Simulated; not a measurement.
**Run report: W3Si2, single-point calculation**

System: W3Si2 (5 atoms in the cell).
Method: DFT PBE, scalar-relativistic, plane waves, PAW, no spin polarisation.

The structure was made by swapping elements on the sites of another compound; it need not be a known phase. It belongs to a series of runs on one base structure; here: tetradymite type (R-3m, No. 166). Figures and captions count atoms from 1; the log counts them from 0 in places.

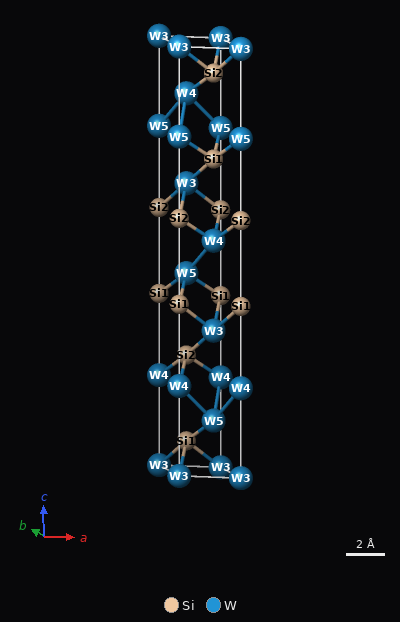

The structure as given in the input (ball-and-stick view of the cell 3 times as large as that of the calculation, set on its symmetry axes, seen slightly off an axis; atoms are numbered from 1 in the order of the input). Near neighbours in the crystal (not all of them lie inside the picture): Si has 6 W at 2.33 to 2.46 Å; W has 6 Si at 2.46 Å; W has 3 Si at 2.33 Å and 3 W at 2.76 Å.

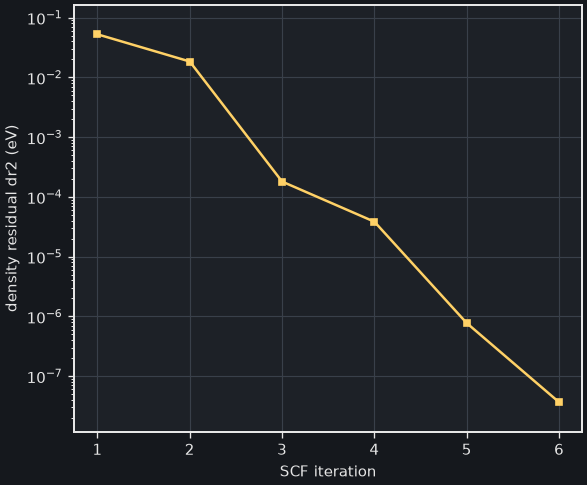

Convergence of the self-consistent field: density residual dr2 against the SCF iteration. The residual falls at every step.

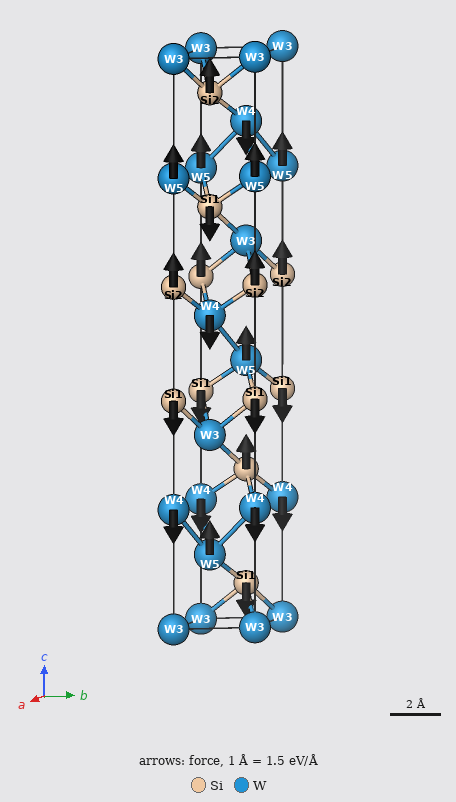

Forces on the atoms as black arrows (ball-and-stick view of the cell 3 times as large as that of the calculation, set on its symmetry axes, seen slightly off an axis; atoms are numbered from 1 in the order of the input). The largest act on Si1, Si2 (2.13 eV/Å); W4, W5 (2.10 eV/Å). The geometry is not a stationary point of this energy.

The input that produced these results follows, with the program's output.

### Input
```yaml
crystal:
  lattice:
    - [1.6623410188, 0.9597530347, 7.7057938539]
    - [-1.6623410188, 0.9597530347, 7.7057938539]
    - [0.0, -1.9195060693, 7.7057938539]
  atoms:
    - { symbol: Si, position: [0.4, 0.4, 0.4] }
    - { symbol: Si, position: [0.6, 0.6, 0.6] }
    - { symbol: W, position: [0.0, 0.0, 0.0] }
    - { symbol: W, position: [0.2095, 0.2095, 0.2095] }
    - { symbol: W, position: [0.7905, 0.7905, 0.7905] }
basis:
  ecutwfc: 420
kpoints:
  mp_grid: { grid: [6, 6, 6] }
hamiltonian:
  xc: pbe
scf:
  occupations: { method: gaussian, width: 0.1 }
  lower_state_search: "off"
output:
  forces: true
  stress: true
  eigenvalues: true
```

Launched with:
```bash
dft run input.yaml --threads 1 --pin off --max-ram 2560MiB --backend cpu --events-out ev --progress --plain --runs-dir out
```

### Output
```
basis.fft_grid_basis auto: the FFT boxes are laid along the combinations [[1, 0, -1], [0, 1, -1], [0, 0, 1]] of the cell's own vectors, 3.325, 3.325 and 7.941 Å long. The dense box has 24×24×54 points. Along the cell's own vectors, as sized, it would have 54×54×54, 5.06 times as many. Of the 12 symmetry operations that the crystal satisfies within crystal.symmetry.tolerance (time reversal apart; of a slab, those that keep its plane) the dense box along the cell's own vectors carries 12, and the one as laid loses 8 of those. basis.fft_grid_basis: typed keeps the cell's own vectors: state it where this run's energies or levels are differenced outside the engine with another run's, or held beside a run that keeps those vectors.
Engine: dft, aarch64-unknown-linux-gnu
Pseudopotentials: kind: paw
Pseudopotential: Si, paw, valence charge 4, recommended cutoff 420 eV (normal), Si.paw
Pseudopotential: W, paw, valence charge 14, recommended cutoff 420 eV (normal), W.paw
Functional definition: PBE
  parameter kappa = 0.804
  parameter beta = 0.06672455060314922
  exchange = pbe_x(kappa = kappa, mu = beta*pi^2/3)
  correlation = pbe_c(beta = beta)
Crystal: 5 atoms, lattice volume = 73.765 Å³
Basis set: ecut = 420 eV, 1465 PW (Γ), FFT grids on a1−a3, a2−a3, a3, exchange–correlation on 48×48×108 points (8 copies of the dense FFT grid, shifted against one another)
Bands: 30, of which v1, the nominal top of the filled ones, is band 25 counted from 1 (24 counted from 0)
Symmetry: 12 space group operations
Space group: R-3m (ITA 166), of the structure as read, at distance tolerance 4.2e-5 Å
k-points: 32 of 216
Non-local potential: Si, projectors of the file, l = 0: 2, l = 1: 2, l = 2: 2
Non-local potential: W, projectors of the file, l = 0: 3, l = 1: 2, l = 2: 2, l = 3: 1
PAW form: soft (Blöchl's): semilocal exchange-correlation on the pseudo side does not see the compensation charge
PAW one-centre angular grid: Si, 110 points (default); XC on 64 Gauss nodes
PAW one-centre angular grid: W, 590 points (default); XC on 64 Gauss nodes
Initial density: superposition of atomic densities (neutral atoms: chi_scale 0, normalization atom), corrected by the library's trained network
Initial wavefunctions: pseudopotential atomic-orbital guess
Functional: x = pbe(κ = 0.804, μ = 0.2195149727645171), c = pbe(β = 0.06672455060314922)
SCF iter   1: F=—  HF=-32422.272079 eV  |F-HF|=—  |Δ(HF+E_count)|=         —  Δρ=5.92e-3  dr2=5.25e-2  ethr=1.77e-3  ⟨swp⟩=5.2  Hψ=4115  notcnv=0
preconditioner: auto → Kerker (q_TF=auto, 2.557 Å⁻¹)  [metal: Δε(μ)=0.008 eV  Ē_g=5.710 eV  σ=0.100 eV  W_gap=0.05  n_scr=24 (ndim 8)  ℏωp=22.0 eV  f_vac=0.000  D(μ)=4.71/eV (n_scr^D=44)]
SCF iter   2: F=—  HF=-32422.268043 eV  |F-HF|=—  |Δ(HF+E_count)|=   4.04e-3  Δρ=3.44e-3  dr2=1.84e-2  ethr=1.05e-4  ⟨swp⟩=1.1  Hψ=1219  notcnv=0
SCF iter   3: F=—  HF=-32422.266856 eV  |F-HF|=—  |Δ(HF+E_count)|=   1.19e-3  Δρ=4.61e-4  dr2=1.80e-4  ethr=3.68e-5  ⟨swp⟩=2.3  Hψ=1216  notcnv=0
SCF iter   4: F=—  HF=-32422.266833 eV  |F-HF|=—  |Δ(HF+E_count)|=   2.32e-5  Δρ=1.31e-4  dr2=3.83e-5  ethr=3.59e-7  ⟨swp⟩=2.0  Hψ=1445  notcnv=0
SCF iter   5: F=—  HF=-32422.266818 eV  |F-HF|=—  |Δ(HF+E_count)|=   1.48e-5  Δρ=3.26e-5  dr2=7.70e-7  ethr=7.66e-8  ⟨swp⟩=1.2  Hψ=971  notcnv=0
SCF iter   6: F=-32422.266818 eV  HF=-32422.266818 eV  |F-HF|=5.78e-9  |Δ(HF+E_count)|=   4.52e-8  Δρ=7.08e-6  dr2=3.65e-8  ethr=2.00e-10  ⟨swp⟩=7.2  Hψ=4210  notcnv=0
SCF 1 converged in 6 iterations: F = -32422.266818 eV  dr2 = 3.65e-8
  greatest PAW one-centre occupation: 0.999 electrons in one spin orbital (limit 2), on the W atom at site 4 (counted from 0), in its partial waves of l = 0
SCF converged after 6 iterations
Free energy (F): -32422.266818 eV
Harris-Foulkes:  -32422.266818 eV  (|F-HF|=5.78e-9)
Internal energy: -32422.243050 eV  (E = F + TS)
E sigma→0 (E₀):  -32422.254934 eV
Entropy (-TS):   -0.023768 eV (-4.754 meV/atom)
Fermi energy:    18.814602 eV
--- Per-component energies (eV) ---
  E_band       = -313.773363
  E_kinetic    = 1451.479762
  E_local      = -2420.264368  (includes V_loc(G=0)·N_el)
  E_nonlocal   = 62.061231
  E_hartree    = 897.221555
  E_xc         = -917.591322
  E_vxc        = -818.321986  (∫ρ·V_xc dr)
  E_paw        = -26715.858831  (= ΣΔE_a)
  E_vpaw       = -383.170513  (= ΣTr[D̂ρ^β])
  E_aug_tail   = -0.000189  (compensation charges beyond the density's cutoff)
  E_ewald      = -4779.290889
  E_smearing   = -0.023768  (= −TS)
  E_closure    = 0.000000  (closes the sum)
  Σ components = -32422.266818   (vs F -32422.266818, Δ=0.00e0)
--- Forces (eV/Å), atoms counted from 1 ---
  atom   1  Si    -0.00000000    -0.00000000    -2.13186659
  atom   2  Si     0.00000000     0.00000000     2.13186659
  atom   3  W     -0.00000000    -0.00000000    -0.00000000
  atom   4  W      0.00000000    -0.00000000    -2.10346450
  atom   5  W      0.00000000     0.00000000     2.10346450
  max |Σ_I F_I| component: 4.44e-16 eV/Å
--- Stress (GPa, compression-positive) ---
       20.246023       0.000000       0.000000
        0.000000      20.246023       0.000000
        0.000000       0.000000      26.195597
  P = ⅓ Tr σ = 22.2292 GPa (222.292 kbar)
--- Band table (eV; the first three rows and the last of 32) ---
  k-point 0: bands = ["-55.5336", "-55.2808", "-55.2010", "-19.9374", "-19.8726", "-19.7651", "-19.7651", "-19.5979", "-19.5979", "-19.4063", "-19.4063", "-19.3043", "6.3151", "8.6038", "10.6574", "13.7829", "14.9555", "14.9555", "15.6311", "16.1230", "16.1230", "16.6796", "16.6796", "17.3203", "17.3203", "18.6414", "18.6414", "18.7504", "19.9773", "19.9773"]
  k-point 1: bands = ["-55.5314", "-55.2739", "-55.2035", "-19.9327", "-19.8686", "-19.8110", "-19.7783", "-19.6772", "-19.6229", "-19.4389", "-19.4073", "-19.2933", "6.9167", "8.8127", "11.3774", "13.9162", "14.5829", "15.0338", "15.3066", "15.4388", "15.9239", "15.9440", "16.7412", "16.9467", "17.5247", "18.2149", "19.0819", "19.3407", "20.1361", "20.4999"]
  k-point 2: bands = ["-55.5269", "-55.2573", "-55.2112", "-19.9331", "-19.9270", "-19.8611", "-19.8044", "-19.7995", "-19.6693", "-19.4591", "-19.4126", "-19.3131", "8.4850", "9.2514", "12.6748", "13.0831", "13.8523", "14.3978", "14.5471", "15.0797", "15.6071", "16.1841", "17.0521", "18.0773", "18.2254", "18.8655", "19.2300", "19.2304", "20.5346", "20.9890"]
  k-point 31: bands = ["-55.5336", "-55.2809", "-55.2010", "-19.9819", "-19.8167", "-19.7654", "-19.7654", "-19.5973", "-19.5973", "-19.4066", "-19.4066", "-19.3158", "6.7013", "7.6795", "11.5830", "13.6432", "15.3200", "15.3200", "15.4009", "15.5057", "15.5057", "16.4352", "16.4352", "18.0317", "18.0317", "18.6977", "18.8936", "18.8936", "19.6054", "19.6054"]
```

### Summary

```json
{"quantity": "outcome", "value": "converged"}
{"quantity": "space group (tolerance 0.01 Å)", "value": "R-3m (166)"}
{"quantity": "electrons treated", "value": "50"}
{"quantity": "free energy", "value": "−32422.2668 eV"}
{"quantity": "Fermi energy", "value": "18.815 eV"}
{"quantity": "gap on the k-point mesh", "value": "none (metallic)"}
{"quantity": "pressure", "value": "22.23 GPa"}
{"quantity": "largest force (length of the vector)", "value": "2.132 eV/Å"}
{"quantity": "hardware", "value": "1 thread of Arm Neoverse V2, 128 GiB of memory available, shared host"}
{"quantity": "wall time", "value": "5.2 s (CPU time 3.1 s; the host was busy)"}
{"quantity": "peak memory", "value": "0.34 GiB"}
```

### Notes

Spin–orbit coupling is left out, which matters for W. The cell is under a pressure of 22 GPa at this level, so it is not at its equilibrium volume.
